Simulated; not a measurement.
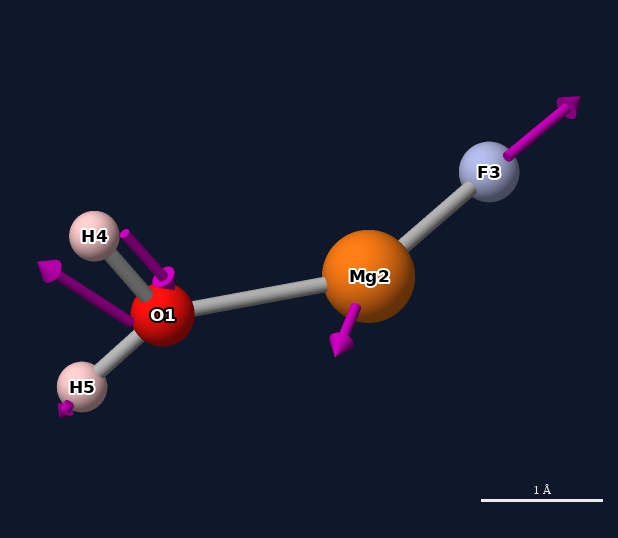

Arrows show the forces on the atoms, 0.2 Å of arrow for 1 eV/Å; forces under a tenth of the largest aren't drawn. The species has charge +1 and is a spin singlet. Level of theory: CAM-B3LYP-D4/def2-TZVPP.

> On which atom is the force largest, and how large is it?

On O1: 5.78 eV/Å.

> Which bond do the forces act along most?

O1–H4, now 1.095 Å: the forces pull its atoms together, so a first step downhill shortens it.

List the force components in the frame of the picture (x right, y up, z towards the viewer), in eV/Å.

```json
{"atom": "O1", "Fx": "−3.85", "Fy": "2.51", "Fz": "3.50"}
{"atom": "Mg2", "Fx": "−0.87", "Fy": "−2.10", "Fz": "1.81"}
{"atom": "F3", "Fx": "3.06", "Fy": "2.53", "Fz": "−2.52"}
{"atom": "H4", "Fx": "2.10", "Fy": "−2.35", "Fz": "−2.45"}
{"atom": "H5", "Fx": "−0.43", "Fy": "−0.59", "Fz": "−0.34"}
```

The CAM-B3LYP-D4/def2-TZVPP run behind this (5 atoms in its input) took 0.95 s on 4 threads (processor not recorded). The program was a development build.
